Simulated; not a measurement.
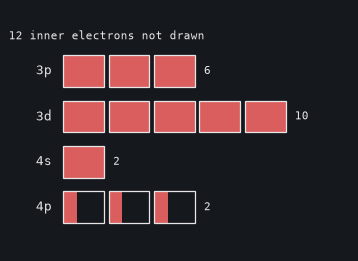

**Figure 1.** The outer shells as the input fills them: a box for each of the 2l + 1 orbitals, shaded by the share of the shell that is filled, with the electron count at the right.

## Run report: As⁺, atomic calculation

- system: the arsenic ion As⁺ in the configuration [Ar] 3d10 4s2 4p2 (4p1/2: 2).
- method: Dirac Kohn-Sham, PBEsol, spin-unpolarised, spherical densities, finite nucleus (the in-house radial solver)

Input file:
```
Z 33
configuration [Ar] 3d10 4s2 4p2
relativity Dirac
functional pbe_sol,pbe_sol
spin unpolarised
j_filling energy
nucleus finite rms 4.0742 fm
c 137.035999084
```

Energies in input and log are in hartree, lengths in bohr (the nuclear radius in fm).

Output:
```
1s1/2   1   2.0000        -430.55045093
2s1/2   1   2.0000         -54.92309237
2p1/2   1   2.0000         -49.12130480
2p3/2   1   4.0000         -47.77928343
3s1/2   1   2.0000          -7.32916089
3p1/2   1   2.0000          -5.38065989
3p3/2   1   4.0000          -5.19599178
3d3/2   1   4.0000          -1.86139267
3d5/2   1   6.0000          -1.83457754
4s1/2   1   2.0000          -0.85519371
4p1/2   1   2.0000          -0.49595274
4p3/2   1   0.0000          -0.48358687
Etot -2258.992969385543
Ekin 2309.7567592663736
Encl -5443.777369087697
Eh 956.8419552156469
Exc -81.81431477986678
err 4.752852269995178e-09
it 14
```

Orbitals:

```
orbital  occupation  energy (eV)  ⟨r⟩ (bohr)  outer maximum (bohr)
     1s           2     −11715.9     0.04552                0.0297
     2s           2      −1494.5      0.2026                 0.170
  2p1/2           2      −1336.7      0.1747                 0.134
  2p3/2           4      −1300.1      0.1784                 0.137
     3s           2     −199.437      0.5986                 0.522
  3p1/2           2     −146.415      0.6103                 0.515
  3p3/2           4     −141.390      0.6209                 0.524
  3d3/2           4      −50.651      0.6749                 0.475
  3d5/2           6      −49.921      0.6796                 0.477
     4s           2      −23.271       1.876                  1.60
  4p1/2           2      −13.496       2.284                  1.88
  4p3/2           0      −13.159       2.322                  1.91
```

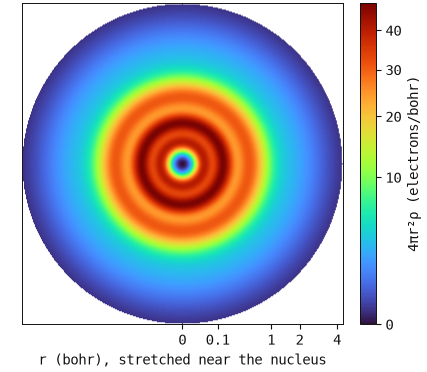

**Figure 2.** The radial density 4πr²ρ as a disc about the nucleus, with the radius drawn as r to the power 0.4. There are 3 maxima, at r = 0.0318, 0.143 and 0.491 bohr, parted by minima at 0.0670 and 0.311 bohr, inside which lie 2.1 and 11.0 electrons. The configuration has 4 principal shells, so not every shell has a maximum of its own.

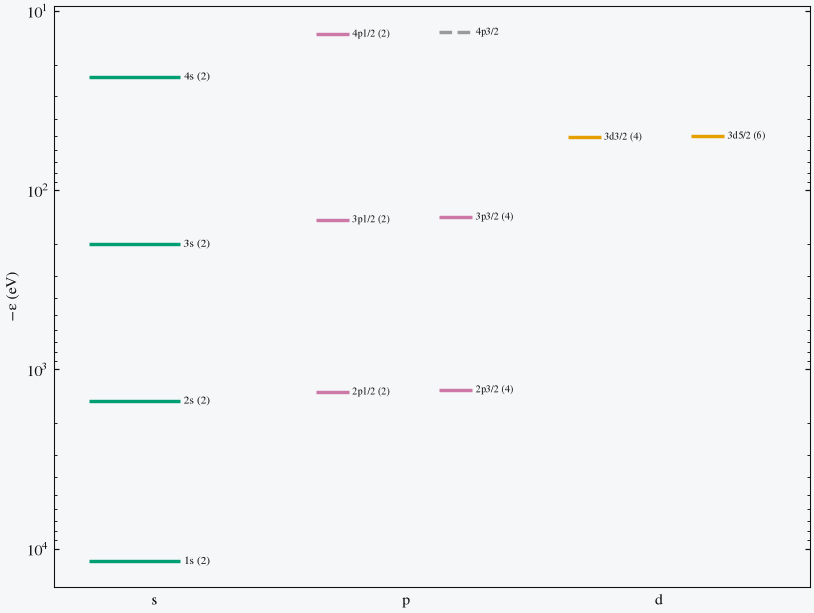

**Figure 3.** The occupied levels and a few empty ones, on a logarithmic scale of binding energy, are drawn by angular momentum (occupations in brackets, the lower j at the left of each column, empty levels dashed). The highest occupied level is 4p1/2 at −13.5 eV. The highest 4 occupied levels, from the top down, are 4p1/2 (−13.5 eV), 4s (−23.3 eV), 3d5/2 (−49.9 eV), 3d3/2 (−50.7 eV). The lowest empty level drawn is 4p3/2 at −13.2 eV. Spin-orbit splittings: 4p 0.336 eV, 3d 0.730 eV, 3p 5.03 eV, 2p 36.5 eV.

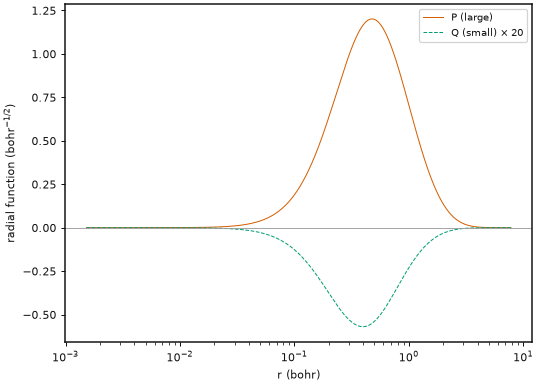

**Figure 4.** The large and small radial components of one occupied spinor. It is 3d5/2. The spinor has κ = −3: the large component has l = 2 and 0 radial nodes, the small one has l = 3. The small component carries 0.045 % of the norm; ⟨r⟩ = 0.680 bohr and the eigenvalue is −49.9 eV. The nodes of P give n − l − 1 and its extent picks the shell; Q has as many nodes as P for κ < 0 and one more for κ > 0.

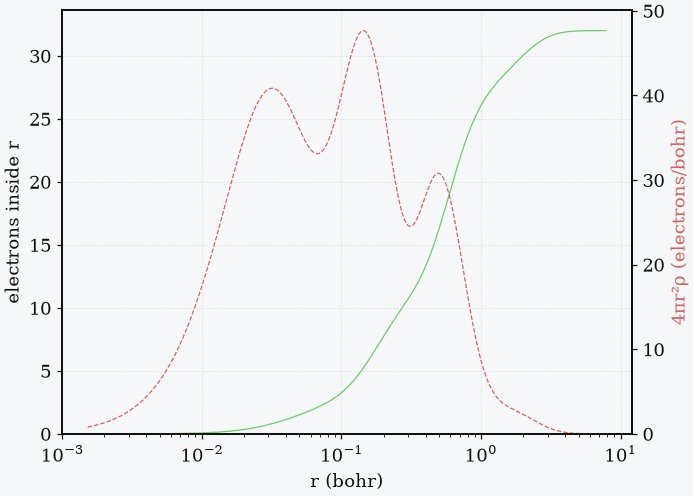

**Figure 5.** The number of electrons inside radius r (solid) and the radial density 4πr²ρ (dashed). The count levels off at 32 electrons. Half of them lie within 0.491 bohr, 90 % within 1.55 bohr and 99 % within 3.32 bohr. The radial density has minima at 0.0670 and 0.311 bohr, where the count stands at 2.1 and 11.0; these part the shells that the density resolves.

Results in brief:

```tsv
quantity	value
outcome	converged
total energy	−2258.9930 hartree
kinetic energy	2309.7568 hartree
electron–nucleus energy	−5443.7774 hartree
Hartree energy	956.841955 hartree
exchange–correlation energy	−81.814315 hartree
radius at density 0.001 e/bohr³	3.93 bohr
SCF iterations	14
hardware	1 CPU thread, shared host
```

Run time: the run behind this needed 0.08 s (wall time) on one thread (processor not recorded).
